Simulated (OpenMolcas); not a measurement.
**Single-point calculation of SiH4 (part 1 of 3)**

- system: SiH4, multiplicity 3
- method: CCSD(T)/pcseg-1, ROHF (OpenMolcas 26.06)

The geometry is that of the parent species in another charge or spin state. The geometry comes from this level: PBE0-D4/def2-TZVP.

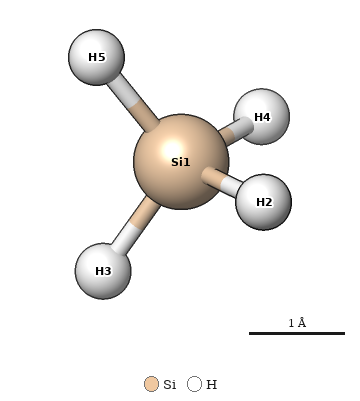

*The structure (ball-and-stick view, seen at a tilt; atoms are numbered from 1 in the order of the input).*

Bond lengths as drawn: H–Si 1.48 Å.

### Input
```
>>> EXPORT MOLCAS_PRINT=2

&GATEWAY
 BasLib=$CurrDir
 Coord=input.xyz
 Basis=pcseg-1
 Group=NoSym

&SEWARD

&SCF
 UHF
 Spin=3
 PrOrbitals=1 1

&RASSCF
 FileOrb=$Project.UnaOrb
 Spin=3
 Nactel=2 0 0
 Inactive=8
 Ras2=2
 OutOrbitals=Canonical
 OrbListing=Nothing

&MOTRA
 JobIph
 Frozen=5

&CCSDT
 CCT
 Triples=3
 Iterations=50
 Extrapolation=5 4
```

### File input.xyz
```
5

Si     0.000000     0.000000    -0.000100
H      0.967600    -0.688400     0.890900
H     -1.331000     0.044900     0.656000
H     -0.105100    -0.740300    -1.282600
H      0.468500     1.383800    -0.264200
```

Machine: 1 thread of Arm Neoverse V1, 24 GiB of memory available, shared host.

Command:
```bash
export MOLCAS_MEM=1860
pymolcas job.inp > job.log
```

### The program's output
```
--- Start Module: gateway ---

                                              &GATEWAY

                       available to each process: 1.9 GB of memory, 1 thread

 Basis Set     1 Label: SI.PCSEG-1
 Basis set is read from library:.
 basistype.tbl is not found

 Basis Set     2 Label: H.PCSEG-1
 Basis set is read from library:.
 basistype.tbl is not found

++    Symmetry information:
      ---------------------

                    Character Table for C1

                             E
                    a        1  x, y, xy, Rz, z, xz, Ry, yz, Rx, I
--

++    Basis set information:
      ----------------------

      Basis set label: SI.PCSEG-1.........

      Electronic valence basis set:
      ------------------
      Associated Effective Charge  14.000000 au
      Associated Actual Charge     14.000000 au
      Nuclear Model: Point charge

      Shell  nPrim  nBasis  Cartesian Spherical Contaminant
         s      12       4        X
         p       9       3        X
         d       1       1                 X

      Basis set label: H.PCSEG-1.........

      Electronic valence basis set:
      ------------------
      Associated Effective Charge   1.000000 au
      Associated Actual Charge      1.000000 au
      Nuclear Model: Point charge

      Shell  nPrim  nBasis  Cartesian Spherical Contaminant
         s       4       2        X
         p       1       1        X
--

++    Molecular structure info:
      -------------------------

                    ************************************************
                    **** Cartesian Coordinates / bohr, angstrom ****
                    ************************************************

     Center  Label                x              y              z                     x              y              z
        1      SI1              0.000000       0.000000      -0.000189              0.000000       0.000000      -0.000100
        2      H2               1.828499      -1.300887       1.683557              0.967600      -0.688400       0.890900
        3      H3              -2.515225       0.084849       1.239660             -1.331000       0.044900       0.656000
        4      H4              -0.198610      -1.398964      -2.423763             -0.105100      -0.740300      -1.282600
        5      H5               0.885337       2.615003      -0.499266              0.468500       1.383800      -0.264200

                    ***************************************
                    *    InterNuclear Distances / bohr    *
                    ***************************************

               1 SI1           2 H2            3 H3            4 H4            5 H5
    1 SI1      0.000000
    2 H2       2.805480        0.000000
    3 H3       2.805492        4.580966        0.000000
    4 H4       2.805398        4.581361        4.581384        0.000000
    5 H5       2.805555        4.581317        4.581415        4.581546        0.000000

                    *******************************************
                    *    InterNuclear Distances / angstrom    *
                    *******************************************

               1 SI1           2 H2            3 H3            4 H4            5 H5
    1 SI1      0.000000
    2 H2       1.484596        0.000000
    3 H3       1.484602        2.424143        0.000000
    4 H4       1.484553        2.424352        2.424364        0.000000
    5 H5       1.484636        2.424329        2.424381        2.424450        0.000000

                    **************************************
                    *    Valence Bond Angles / degree    *
                    **************************************
                          Atom centers                 Phi
                      2 H2       1 SI1      3 H3       109.46
                      2 H2       1 SI1      4 H4       109.47
                      2 H2       1 SI1      5 H5       109.47
                      3 H3       1 SI1      4 H4       109.48
                      3 H3       1 SI1      5 H5       109.47
                      4 H4       1 SI1      5 H5       109.48
--

            Nuclear Potential Energy             21.27058826 au

--- Stop Module: gateway /rc=_RC_ALL_IS_WELL_ ---

--- Start Module: seward ---

                                              &SEWARD

                       available to each process: 1.9 GB of memory, 1 thread

               SEWARD will generate:
                  Multipole Moment integrals up to order  2
                  Kinetic Energy integrals
                  Nuclear Attraction integrals (point charge)
                  One-Electron Hamiltonian integrals
                  Velocity integrals
                  Orbital angular momentum around (  0.0000  -0.0000  -0.0002 )
                  Velocity quadrupole around (  0.0000  -0.0000  -0.0002 )
                  Two-Electron Repulsion integrals

                   Integrals are discarded if absolute value <: 1.00E-14
                   Integral cutoff threshold is set to       <: 1.00E-16

            Nuclear Potential Energy             21.27058826 au

      Basis set specifications :
      Symmetry species         a
      Basis functions           38

--- Stop Module: seward /rc=_RC_ALL_IS_WELL_ ---

--- Start Module: scf ---

                                                &SCF

                       available to each process: 1.9 GB of memory, 1 thread

++    Input section:
      --------------

      Header of the integral files:

      Cartesian coordinates in angstrom:
      -----------------------------------------------------
      No.  Label        X            Y            Z
      -----------------------------------------------------
       1   SI1        0.00000000   0.00000000  -0.00010000
       2   H2         0.96760000  -0.68840000   0.89090000
       3   H3        -1.33100000   0.04490000   0.65600000
       4   H4        -0.10510000  -0.74030000  -1.28260000
       5   H5         0.46850000   1.38380000  -0.26420000
      -----------------------------------------------------
      Nuclear repulsion energy =   21.27058826
--

++    Orbital specifications:
      -----------------------

      Symmetry species               1
                                     a
      Frozen orbitals                0
      Start temperature = 0.500
      End temperature   = 0.010
      Temperature Factor= 0.460
      Deleted orbitals               0
      Total number of orbitals      38
      Number of basis functions     38
--

      Molecular charge                           0.000

++    Optimization specifications:
      ----------------------------

      SCF Algorithm: Conventional USCF
      D(i)-D(i-1) density differences are used
      Number of density matrices in core                 5
      Maximum number of NDDO SCF iterations            400
      Maximum number of HF SCF iterations              400
      Threshold for SCF energy change             1.00E-09
      Threshold for density matrix                1.00E-04
      Threshold for Fock matrix                   1.50E-04
      Threshold for linear dependence             1.00E-09
      Threshold at which DIIS is turned on        1.50E-01
      Maximum depth in the DIIS procedure                5
      Maximum depth in the BFGS Hessian update          30
      Threshold at which QNR/C2DIIS is turned on  7.50E-02
      Threshold for Norm(delta) (QNR/C2DIIS)      1.00E-03
      All orbitals punched on: UHFORB
--

      Input vectors read from INPORB
      Orbital file label: *Guess orbitals

++ Convergence information
                               UHF SCF        iterations: Energy and convergence statistics

Iter     Tot. SCF        One-elec.       Two-elec.     Energy      Max Dij or  Max Fij      DNorm      TNorm      AccCon     Time
         Energy          Energy          Energy        Change      Delta Norm                                                in Sec.
   1  -288.947589342  -443.173590250   132.955412644   0.00E+00    2.41E-01*   3.07E-01*    7.07E+00   6.78E+01   None         0.
   2  -289.336874374  -441.066896482   130.459433843  -3.89E-01*   7.98E-02*   4.77E-02*    1.34E+01   6.69E+01   EDIIS        0.
   3  -290.537505045  -444.768190440   132.960097131  -1.20E+00*   6.02E-02*   5.80E-02*    1.00E+01   6.77E+01   EDIIS        0.
   4  -290.687675801  -443.796036898   131.837772832  -1.50E-01*   1.66E-02*   1.20E-02*    2.30E+00   6.74E+01   EDIIS        0.
   5  -290.704097229  -443.936370581   131.961685087  -1.64E-02*   1.10E-02*   6.08E-03*    2.61E+00   6.74E+01   EDIIS        0.
   6  -290.705219890  -443.894498471   131.918690317  -1.12E-03*   3.83E-03*   2.02E-03*    1.93E-01   6.74E+01   EDIIS        0.
   7  -290.705843511  -443.898063535   131.921631759  -6.24E-04*   5.19E-03*   6.54E-03*    2.09E-01   6.74E+01   EDIIS        0.
   8  -290.785005611  -443.910578034   131.854984159  -7.92E-02*   5.23E-02*   6.71E-02*    3.78E+00   6.74E+01   EDIIS        0.
   9  -290.875905126  -444.185453357   132.038959966  -9.09E-02*   5.78E-02*   2.01E-02*    4.17E+00   6.75E+01   EDIIS        0.
  10  -290.882287815  -444.298391313   132.145515233  -6.38E-03*   3.89E-02*   9.07E-03*    6.81E-01   6.75E+01   EDIIS        0.

       Fermi aufbau procedure completed!
      nOcc(alpha)=   10
      nOcc(beta) =    8

  11  -290.884327574  -444.324418028   132.169502189  -2.04E-03*   1.99E-02*   1.47E-02*    3.54E-01   6.76E+01   c2DIIS       0.
  12  -290.885963405  -444.385575011   132.229023342  -1.64E-03*   3.18E-02*   2.76E-03*    1.85E-01   6.76E+01   QNRc2DIIS    0.
  13  -290.886139551  -444.388266138   132.231538322  -1.76E-04*   2.53E-01*   2.29E-03*    1.68E-01   6.76E+01   QNRc2DIIS    0.
  14  -290.886919929  -444.428116446   132.270608252  -7.80E-04*   1.39E-01*   3.85E-03*    1.42E+00   6.76E+01   QNRc2DIIS    0.
  15  -290.887289008  -444.444444178   132.286566906  -3.69E-04*   5.82E-01*   4.57E-03*    7.96E-01   6.76E+01   QNRc2DIIS    0.
  16  -290.886233577  -444.510489857   132.353668015   1.06E-03*   1.09E+00*   1.28E-02*    3.36E+00   6.76E+01   QNRc2DIIS    0.
  17  -290.885751010  -444.390426603   132.234087328   4.83E-04*   1.27E-01*   1.75E-03*    6.15E+00   6.76E+01   QNRc2DIIS    0.
  18  -290.886079369  -444.409026081   132.252358447  -3.28E-04*   2.57E-02*   2.06E-03*    6.99E-01   6.76E+01   QNRc2DIIS    0.
  19  -290.886212768  -444.403039260   132.246238227  -1.33E-04*   6.52E-02*   2.45E-03*    1.65E-01   6.76E+01   QNRc2DIIS    0.
  20  -290.886402732  -444.397798833   132.240807836  -1.90E-04*   1.13E-01*   2.87E-03*    3.96E-01   6.76E+01   QNRc2DIIS    0.
  21  -290.886594220  -444.392905503   132.235723017  -1.91E-04*   1.10E-01*   3.54E-03*    6.77E-01   6.76E+01   QNRc2DIIS    0.
  22  -290.886741615  -444.391668645   132.234338766  -1.47E-04*   1.63E-01*   4.94E-03*    6.42E-01   6.76E+01   QNRc2DIIS    0.
  23  -290.886738611  -444.422709216   132.265382341   3.00E-06*   3.65E-02*   3.92E-03*    9.53E-01   6.76E+01   QNRc2DIIS    0.
  24  -290.887010066  -444.416423298   132.258824967  -2.71E-04*   1.51E-01*   4.05E-03*    2.08E-01   6.76E+01   QNRc2DIIS    0.
  25  -290.887604138  -444.408611771   132.250419368  -5.94E-04*   1.33E-01*   3.80E-03*    8.21E-01   6.76E+01   QNRc2DIIS    0.
  26  -290.888008156  -444.410637229   132.252040808  -4.04E-04*   3.28E-01*   5.07E-03*    7.12E-01   6.76E+01   QNRc2DIIS    0.
  27  -290.890611963  -444.476150990   132.314950762  -2.60E-03*   5.30E-02*   5.75E-03*    1.34E+00   6.76E+01   QNRc2DIIS    0.
  28  -290.891109250  -444.478785695   132.317088181  -4.97E-04*   1.55E-01*   5.20E-03*    3.54E-01   6.76E+01   QNRc2DIIS    0.
  29  -290.891854535  -444.490041843   132.327599043  -7.45E-04*   1.28E-01*   3.31E-03*    9.59E-01   6.76E+01   QNRc2DIIS    0.
  30  -290.892274923  -444.506772286   132.343909098  -4.20E-04*   1.99E-01*   4.83E-03*    7.65E-01   6.76E+01   QNRc2DIIS    0.
  31  -290.893447723  -444.540409675   132.376373688  -1.17E-03*   4.76E-01*   2.24E-03*    9.53E-01   6.76E+01   QNRc2DIIS    0.
  32  -290.893026139  -444.619272365   132.455657962   4.22E-04*   3.68E-01*   7.44E-03*    2.85E+00   6.76E+01   QNRc2DIIS    0.
  33  -290.893826981  -444.564394912   132.399979666  -8.01E-04*   7.86E-02*   2.05E-03*    2.14E+00   6.76E+01   QNRc2DIIS    0.
  34  -290.893949064  -444.576558964   132.412021635  -1.22E-04*   3.02E-02*   1.93E-03*    4.76E-01   6.76E+01   QNRc2DIIS    0.
  35  -290.893979310  -444.580907695   132.416340120  -3.02E-05*   2.17E-02*   1.86E-03*    1.92E-01   6.76E+01   QNRc2DIIS    0.
  36  -290.893992384  -444.583753333   132.419172685  -1.31E-05*   1.55E-02*   1.82E-03*    1.37E-01   6.76E+01   QNRc2DIIS    0.
  37  -290.894011499  -444.585545536   132.420945772  -1.91E-05*   4.21E-01*   1.77E-03*    1.07E-01   6.76E+01   QNRc2DIIS    0.
  38  -290.894376417  -444.590637180   132.425672498  -3.65E-04*   1.06E-01*   1.31E-03*    3.02E+00   6.76E+01   QNRc2DIIS    0.
  39  -290.894415666  -444.597929299   132.432925368  -3.92E-05*   2.66E-02*   2.84E-04*    7.35E-01   6.76E+01   QNRc2DIIS    0.
  40  -290.894420608  -444.594063082   132.429054209  -4.94E-06*   1.67E-02*   2.14E-04*    1.91E-01   6.76E+01   QNRc2DIIS    0.
  41  -290.894423098  -444.591357913   132.426346551  -2.49E-06*   3.11E-03*   1.25E-04     1.14E-01   6.76E+01   QNRc2DIIS    0.
  42  -290.894423448  -444.590464103   132.425452391  -3.50E-07*   4.37E-03*   1.07E-04     2.06E-02   6.76E+01   QNRc2DIIS    0.
  43  -290.894423887  -444.589351103   132.424338951  -4.39E-07*   1.24E-03*   4.41E-05     3.88E-02   6.76E+01   QNRc2DIIS    0.
  44  -290.894423948  -444.588911606   132.423899393  -6.09E-08*   1.21E-03*   3.01E-05     1.11E-02   6.76E+01   QNRc2DIIS    0.
  45  -290.894423990  -444.588796551   132.423784296  -4.25E-08*   1.09E-04    7.59E-06     8.27E-03   6.76E+01   QNRc2DIIS    0.
  46  -290.894423992  -444.588741449   132.423729192  -1.44E-09*   1.10E-04    5.03E-06     5.09E-04   6.76E+01   QNRc2DIIS    0.
  47  -290.894423993  -444.588727594   132.423715337  -1.00E-09*   5.58E-05    1.62E-06     4.12E-04   6.76E+01   QNRc2DIIS    0.
  48  -290.894423993  -444.588700362   132.423688104  -1.21E-10    5.52E-06    8.49E-07     2.75E-04   6.76E+01   QNRc2DIIS    0.

       Convergence after  48 Iterations
--

 *****************************************************************************************************************************
 *                                             SCF/KS-DFT Program, Final results                                             *
 *                                                       Final Results                                                       *
 *****************************************************************************************************************************

::    Total SCF energy                               -290.8944239928
      One-electron energy                            -444.5887003616
      Two-electron energy                             132.4236881040
      Nuclear repulsion energy                         21.2705882647
      Kinetic energy (interpolated)                   291.7582932476
      Virial theorem                                    0.9970390927
      Total spin, S(S+1)                                2.0029977459
      Total spin, S                                     1.0009989160
      Max non-diagonal density matrix element           0.0000024279
      Max non-diagonal Fock matrix element              0.0000002721

      All orbitals with orbital energies smaller than  E(LUMO)+0.5 are printed

++    Molecular orbitals:
      -------------------

      Title: UHF orbitals (alpha)

      Molecular orbitals for symmetry species 1: a

          Orbital            1         2         3         4         5         6         7         8         9        10
          Energy          -68.7780   -6.1535   -4.2783   -4.2639   -4.2639   -0.8557   -0.6469   -0.5070   -0.5070   -0.1251
          Occ. No.          1.0000    1.0000    1.0000    1.0000    1.0000    1.0000    1.0000    1.0000    1.0000    1.0000

          Orbital           11        12        13        14        15        16        17        18
          Energy            0.1064    0.1064    0.1459    0.2586    0.2885    0.2885    0.3705    0.5285
          Occ. No.          0.0000    0.0000    0.0000    0.0000    0.0000    0.0000    0.0000    0.0000

--

      All orbitals with orbital energies smaller than  E(LUMO)+0.5 are printed

++    Molecular orbitals:
      -------------------

      Title: UHF orbitals (beta)

      Molecular orbitals for symmetry species 1: a

          Orbital            1         2         3         4         5         6         7         8         9        10
          Energy          -68.7725   -6.1463   -4.2601   -4.2601   -4.2551   -0.6983   -0.4848   -0.4848   -0.1319    0.1247
          Occ. No.          1.0000    1.0000    1.0000    1.0000    1.0000    1.0000    1.0000    1.0000    0.0000    0.0000

          Orbital           11        12        13        14        15        16
          Energy            0.1247    0.1707    0.1956    0.3049    0.3049    0.3203
          Occ. No.          0.0000    0.0000    0.0000    0.0000    0.0000    0.0000

--

++    Molecular charges:
      ------------------

      Mulliken charges per centre and basis function type
      ---------------------------------------------------

                            SI1                     H2                      H3                      H4                      H5
                     alpha        beta       alpha        beta       alpha        beta       alpha        beta       alpha        beta
      1s           2.6802      2.6303      0.7701     -0.0045      0.4990      0.5176      0.4991      0.5178      0.4991      0.5177
      2px          1.7042      1.2184      0.0037      0.0006      0.0040      0.0036      0.0012      0.0002      0.0018      0.0001
      2pz          1.6558      1.2436      0.0032      0.0005      0.0020      0.0003      0.0036      0.0033      0.0011      0.0004
      2py          1.5543      1.2994      0.0021      0.0004      0.0007      0.0001      0.0018      0.0005      0.0038      0.0036
      3d2+         0.0152      0.0137      0.0000      0.0000      0.0000      0.0000      0.0000      0.0000      0.0000      0.0000
      3d1+         0.0373      0.0077      0.0000      0.0000      0.0000      0.0000      0.0000      0.0000      0.0000      0.0000
      3d0          0.0084      0.0086      0.0000      0.0000      0.0000      0.0000      0.0000      0.0000      0.0000      0.0000
      3d1-         0.0253      0.0106      0.0000      0.0000      0.0000      0.0000      0.0000      0.0000      0.0000      0.0000
      3d2-         0.0229      0.0053      0.0000      0.0000      0.0000      0.0000      0.0000      0.0000      0.0000      0.0000
      Total        7.7037      6.4376      0.7792     -0.0030      0.5057      0.5217      0.5057      0.5218      0.5057      0.5218
      Total             14.1413                  0.7762                  1.0274                  1.0276                  1.0275
```

The OpenMolcas run behind this (5 atoms in its input) needed 4.8 s on one thread of Arm Neoverse V1. The machine was shared, so the time is rough.
